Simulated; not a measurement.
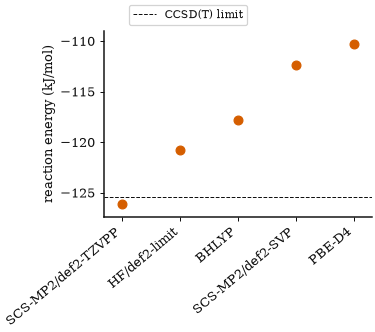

Electronic reaction energy of CH₅FOSn ([CH3][SnH]([OH])[F]) + CH₆OSSi (OCS[SiH3]) → CH₅FO₂Sn ([CH3][Sn]([OH])([OH])[F]) + CH₆SSi (CS[SiH3]) (SMILES in brackets) at several levels (functionals in def2-TZVPP unless a basis is named), isolated molecules at PBE0-D4 triple-zeta geometries, minima by their frequencies, no zero-point or thermal terms. The line is frozen-core CCSD(T) at the basis limit (MP2 extrapolated from triple and quadruple zeta, plus CCSD(T) less MP2 in a smaller set). No dispersion term is added to BHLYP. The distance of SCS-MP2/def2-TZVPP and SCS-MP2/def2-SVP to the limit includes basis error. Core potentials past Kr. The limit lies 5.1 kJ/mol from CCSD(T)/def2-TZVPP, so the line itself is uncertain by a part of that.

**What do zero-point energy and temperature add?**

Zero-point change 3.3 kJ/mol; at 298.15 K and 1 bar the CCSD(T) limit plus thermal terms gives an enthalpy of reaction of −120.5 and a free energy of −122.5 kJ/mol (harmonic PBE0-D4 modes, ideal gas).

**What range do the values span, the line included?**

From −126.1 kJ/mol (SCS-MP2/def2-TZVPP) to −110.3 kJ/mol (PBE-D4).

Note: outer-core shells are correlated without core-valence functions, which makes the correlated values less sure; spin-orbit coupling is left out, and with Sn it can shift these values; one conformer of each flexible molecule.
